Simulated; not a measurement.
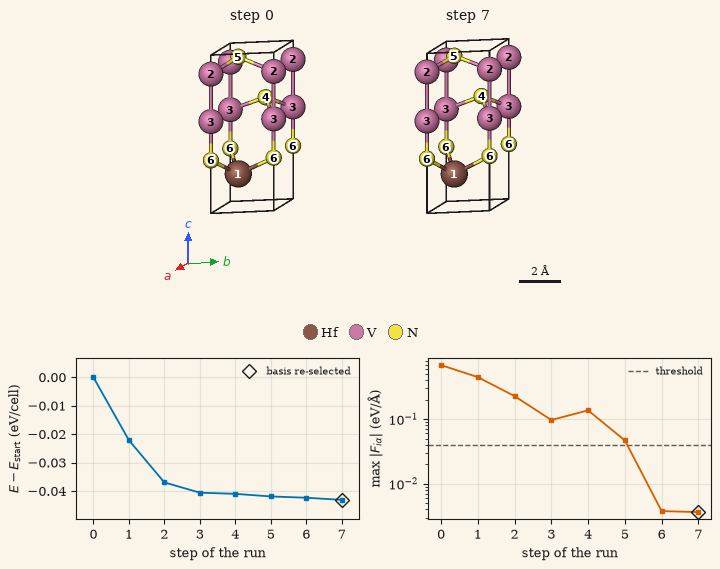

First and last geometry of a relaxation of crystalline HfV₂N₃ (a generated structure, set up in P3m1) (coarse preliminary run), with the history of the run. A ball-and-stick model of the cell of the calculation, seen slightly off an axis.

These are results of DFT PBE, scalar-relativistic, plane waves, PAW, not measurements.

The input:
```yaml
crystal:
  lattice:
    - [3.1826130446, -2.2e-09, 0.0]
    - [-1.5913065203, 2.7562237481, 0.0]
    - [0.0, 0.0, 7.9921610968]
  atoms:
    - { symbol: Hf, position: [0.6666666667, 0.3333333333, 0.2189661138] }
    - { symbol: V, position: [0.0, 0.0, 0.8798809356], spin: 2.0 }
    - { symbol: V, position: [0.0, 0.0, 0.5802273845], spin: 2.0 }
    - { symbol: "N", position: [0.3333333333, 0.6666666667, 0.6721940497] }
    - { symbol: "N", position: [0.6666666667, 0.3333333333, 0.9586291798] }
    - { symbol: "N", position: [0.0, 0.0, 0.3350159165] }
basis:
  ecutwfc: 420
kpoints:
  mp_grid: { grid: [6, 6, 2] }
hamiltonian:
  xc: pbe
scf:
  occupations: { method: gaussian, width: 0.1 }
  lower_state_search: "off"
output:
  forces: true
  stress: true
  eigenvalues: true
  populations: true
magnetization:
  spin_polarized: true
relax:
  adjacent_minimum: "off"
  f_tol: 0.04
  max_steps: 70
  cell: { stress_tol: 0.4 }
```

Run as
```bash
dft run input.yaml --threads 1 --pin off --max-ram 2560MiB --backend cpu --events-out ev --progress --plain --runs-dir out
```

What do the curves and the structures tell?

Answer. It converged. The atom that moves furthest relative to the cell is N6 (0.056 Å along +c). By element the largest moves are N 0.056 Å, V 0.032 Å, Hf 0.029 Å. The drawn cell changes as follows: a = b 3.183 → 3.172 Å (−0.3 %), c 7.992 → 8.078 Å (+1.1 %); the volume changes by +0.4 %. Among the contacts that change: V2–V3 2.395 → 2.477 Å, V3–N6 1.960 → 1.900 Å, Hf1–N6 2.058 → 2.097 Å, Hf1–V2 3.274 → 3.245 Å. Among the angles between lasting bonds that change: Hf1–N6–Hf1 101.3° → 98.3°, Hf1–N6–V3 116.8° → 119.2°. The space group stays P3m1 (No. 156). After 6 accepted moves (7 points after the start) the energy has fallen by 43.1 meV per cell of the calculation. Largest force component: 0.69 eV/Å at the start, 0.0036 eV/Å at the end. The pressure goes from 2.11 to 0.01 GPa. At 1 point the geometry stayed and the basis and grid were re-selected for the new cell (energy shift of 0.8 meV per cell of the calculation at most each time). The program noted that the starting moments weren't kept.

```
step  E − E(0), meV/atom  largest force component, eV/Å  pressure, GPa  volume, Å³/atom                      note
   0                0.00                         0.6858           2.11           11.685                          
   1               -3.68                         0.4468          -0.16           11.762                          
   2               -6.15                         0.2271          -0.05           11.714                          
   3               -6.75                         0.0969          -0.33           11.726                          
   4               -6.82                         0.1367           0.34           11.715                          
   5               -6.98                         0.0469          -0.18           11.743                          
   6               -7.05                         0.0038          -0.01           11.731                          
   7               -7.18                         0.0036           0.01           11.731  same geometry, new basis
```

Limits of the set-up: the k-point mesh is coarse for a cell with partly filled bands.

Cost: a run of the PBE cell relaxation behind this (6 atoms in its input) needed 2.1 min of wall time on one thread of Intel Xeon Platinum 8259CL (Skylake/Cascade Lake), with a peak memory of 0.44 GiB. The host was shared, so the time is rough. The program was a development build.
